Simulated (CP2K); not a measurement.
# PM3 run of BH2F− (SMILES [BH2-]F)

What is the energy change on altering one bond length of BH2F− at PM3? 

The calculation is run with CP2K 2026.2.

1 further run of the same task is left out (it didn't finish).

**1. Starting point**

BH2F− has 4 atoms, charge -1, and is taken as a doublet. As SMILES, `[BH2-]F`. The shape is that of a GFN2-xTB optimisation.

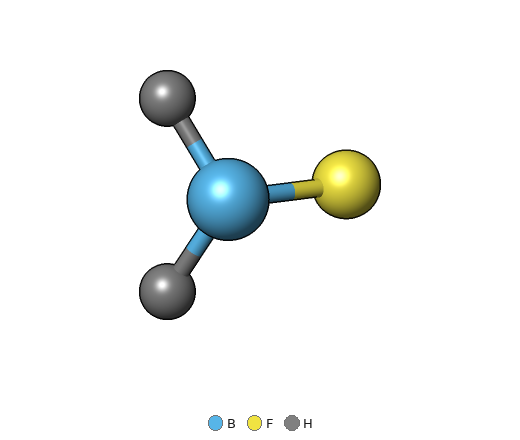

The structure, seen from a chosen angle (boron blue, fluorine yellow, hydrogen grey).

**2. The energy at PM3**

Contents of gas.inp:

```
&GLOBAL
 PROJECT gas
 RUN_TYPE ENERGY
 PRINT_LEVEL MEDIUM
&END GLOBAL
&FORCE_EVAL
 METHOD QS
 &DFT
  CHARGE -1
  MULTIPLICITY 2
  UKS T
  &QS
   METHOD PM3
   EPS_DEFAULT 1.0E-10
   &SE
    &COULOMB
     CUTOFF [angstrom] 50
     RC_RANGE [angstrom] 0
    &END COULOMB
    &EXCHANGE
     CUTOFF [angstrom] 50
     RC_RANGE [angstrom] 0
    &END EXCHANGE
   &END SE
  &END QS
  &POISSON
   PERIODIC NONE
   POISSON_SOLVER ANALYTIC
  &END POISSON
  &SCF
   SCF_GUESS ATOMIC
   EPS_SCF 1.0E-07
   MAX_SCF 30
   &OT ON
    MINIMIZER DIIS
    PRECONDITIONER FULL_ALL
   &END OT
   &OUTER_SCF
    EPS_SCF 1.0E-07
    MAX_SCF 5
   &END OUTER_SCF
  &END SCF
  &PRINT
   &MOMENTS
    PERIODIC F
    REFERENCE COM
    MAX_MOMENT 1
   &END MOMENTS
   &MO_CUBES
    NLUMO 3
    NHOMO -1
    WRITE_CUBE F
   &END MO_CUBES
   &HIRSHFELD OFF
   &END HIRSHFELD
  &END PRINT
 &END DFT
 &SUBSYS
  &CELL
   ABC [angstrom] 10.2 9 9.8
   PERIODIC NONE
  &END CELL
  &COORD
   B     -0.086340     0.304430     0.102380
   F      1.031910    -0.468820     0.732960
   H     -1.140340    -0.333670     0.256190
   H      0.194760     0.498060    -1.091520
  &END COORD
  &TOPOLOGY
   &CENTER_COORDINATES
   &END CENTER_COORDINATES
  &END TOPOLOGY
 &END SUBSYS
&END FORCE_EVAL
```

Command:

```
$ OMP_NUM_THREADS=1 cp2k.psmp gas.inp > gas.out
```

The log of the run:

```text
CP2K| version string:                                       CP2K version 2026.2
[...]
 GLOBAL| Method name                                                        CP2K
[...]
 GLOBAL| Run type                                                         ENERGY
[...]
                             - Atoms:                                          4
[...]
                             - Spherical basis functions:                     10
[...]
 Number of electrons:                                                          7
[...]
     1 OT DIIS     0.15E+00    0.0     0.17182079       -18.0659500708 -1.81E+01
[...]
    14 OT DIIS     0.15E+00    0.0     0.00000005       -19.4418412314 -2.25E-12
  *** SCF run converged in    14 steps ***
  Core-core repulsion energy [eV]:                            285.36336883403709
  Core Hamiltonian energy [eV]:                              -926.84035164153261
  Two-electron integral energy [eV]:                          224.87515636507530
  Electronic energy [eV]:                                    -814.40277345899494
  Total energy [eV]:                                         -529.03940462495791
  Atomic reference energy [eV]:                               526.99601310338335
  Heat of formation [kcal/mol]:                               -47.12173165601314
[...]
 SE_DIPOLE| Moment [Debye]         -1.63891642       0.73023386      -1.17309930
 SE_DIPOLE| Derivative [a.u.]       0.00000000       0.00000000       0.00000000
 *** WARNING in qs_scf_post_se.F:140 :: Printing of MO cube files not ***
 *** implemented for Semi-Empirical method.                           ***
 ENERGY| Total FORCE_EVAL ( QS ) energy [hartree]            -19.441841231367270
[...]
```

It took 1.4 s on 1 thread of Intel Xeon 6975P-C (Granite Rapids), shared host; peak memory 0.18 GiB.

**3. The distorted shape, same level**

Contents of qs.inp:

```
&GLOBAL
  PROJECT_NAME qs
  RUN_TYPE ENERGY
  PRINT_LEVEL MEDIUM
&END

&FORCE_EVAL
  METHOD QUICKSTEP
  &DFT
    CHARGE -1
    MULTIPLICITY 2
    LSD T
    &QS
      METHOD PM3
      EPS_DEFAULT 1.0E-10
      &SE
        &COULOMB
          CUTOFF [angstrom] 50
          RC_RANGE [angstrom] 0
        &END
        &EXCHANGE
          CUTOFF [angstrom] 50
          RC_RANGE [angstrom] 0
        &END
      &END
    &END
    # isolated system
    &POISSON
      PERIODIC NONE
      POISSON_SOLVER ANALYTIC
    &END
    # SCF settings
    &SCF
      SCF_GUESS ATOMIC
      EPS_SCF 1.0E-07
      MAX_SCF 30
      &OT
        MINIMIZER DIIS
        PRECONDITIONER FULL_ALL
      &END
      &OUTER_SCF
        EPS_SCF 1.0E-07
        MAX_SCF 5
      &END
    &END
    &PRINT
      &MOMENTS
        PERIODIC F
        REFERENCE COM
        MAX_MOMENT 1
      &END
      &MO_CUBES
        NLUMO 3
        NHOMO -1
        WRITE_CUBE F
      &END
      &HIRSHFELD OFF
      &END
    &END
  &END
  &SUBSYS
    # vacuum box
    &CELL
      ABC 11.3 9.7 10.5
      PERIODIC NONE
    &END
    &COORD
      B     -1.204626     1.077705    -0.528220
      F      1.031910    -0.468820     0.732960
      H     -2.258626     0.439605    -0.374410
      H     -0.923526     1.271335    -1.722120
    &END
    &TOPOLOGY
      &CENTER_COORDINATES
      &END
    &END
  &END
&END
```

Command:

```
$ OMP_NUM_THREADS=1 cp2k.psmp -i qs.inp > qs.out 2>&1
```

The log of the run:

```text
CP2K| version string:                                       CP2K version 2026.2
[...]
 GLOBAL| Method name                                                        CP2K
[...]
 GLOBAL| Run type                                                         ENERGY
[...]
                             - Atoms:                                          4
[...]
                             - Spherical basis functions:                     10
[...]
 Number of electrons:                                                          7
[...]
     1 OT DIIS     0.15E+00    0.0     0.23188237       -18.0170785437 -1.80E+01
[...]
    18 OT DIIS     0.15E+00    0.0     0.00000007       -19.3097262369 -7.85E-13
  *** SCF run converged in    18 steps ***
  Core-core repulsion energy [eV]:                            201.86649502605184
  Core Hamiltonian energy [eV]:                              -964.40074235667896
  Two-electron integral energy [eV]:                          474.17974906616280
  Electronic energy [eV]:                                    -727.31086782359750
  Total energy [eV]:                                         -525.44437279754573
  Atomic reference energy [eV]:                               526.99601310338335
  Heat of formation [kcal/mol]:                                35.78167832564566
[...]
 SE_DIPOLE| Moment [Debye]          3.40126875      -2.64429952       1.73737943
 SE_DIPOLE| Derivative [a.u.]       0.00000000       0.00000000       0.00000000
 *** WARNING in qs_scf_post_se.F:140 :: Printing of MO cube files not ***
 *** implemented for Semi-Empirical method.                           ***
 ENERGY| Total FORCE_EVAL ( QS ) energy [hartree]            -19.309726236908951
[...]
```

Wall time 1.3 s (1 thread of Intel Xeon 6975P-C (Granite Rapids), shared host); peak memory 0.18 GiB.

**4. Outcome**

Level: PM3.

| quantity | value |
| --- | --- |
| first shape: total energy | -19.44184 Eh |
| first shape: heat of formation | -47.1 kcal/mol |
| distorted shape: total energy | -19.30973 Eh |
| distorted shape: heat of formation | 35.8 kcal/mol |
| energy change with the B1–F2 bond stretched from 1.499 to 2.997 Å | 3.595 eV |

What this shows: With the B1–F2 bond stretched from 1.499 to 2.997 Å the energy rises by 3.60 eV (347 kJ/mol). The first shape isn't relaxed at this level, so the change isn't measured from a minimum.
